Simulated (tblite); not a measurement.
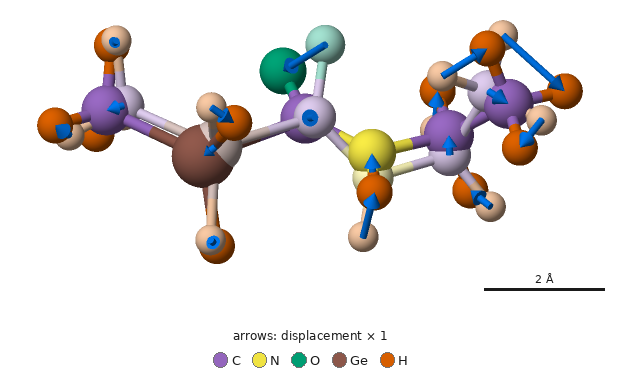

This is a relaxation of C4H11GeNO (charge +1, multiplicity 2). The starting structure is drawn faded, the final one solid; blue arrows show the displacements, at their true length. The two geometries are superimposed by the best rigid fit.

A ball-and-stick model, seen at a tilt.

All numbers below come from GFN2-xTB geometry optimisation, gas phase in tblite. 

What did the optimiser do to the structure, and how much energy did it gain?

Answer. The largest move after the best rigid fit is that of an H atom, 1.41 Å. Largest moves by element: H 1.41 Å, O 1.23 Å, C 0.50 Å, N 0.42 Å, Ge 0.25 Å. Near-neighbour distances that change, for instance: C–Ge 1.920 → 2.205 Å, C–N 1.417 → 1.293 Å, C–O 1.275 → 1.187 Å, Ge–H 1.579 → 1.519 Å. Bond angles that change, for instance: N–C–O 122.7° → 137.3°, C–Ge–H 105.2° → 118.8°, C–Ge–H 110.4° → 98.8°. Among other motions, groups turn about C–N by about 60°, C–C by about 50°, C–Ge by about 40°. The energy falls by 1.431 eV in 154 geometry steps.

Timing: the GFN2-xTB geometry optimisation behind this (18 atoms in its input) took 0.83 s (wall time) on one thread of Arm Neoverse V2, with a peak memory of 0.18 GiB. The host was shared with other jobs, which can slow a run.
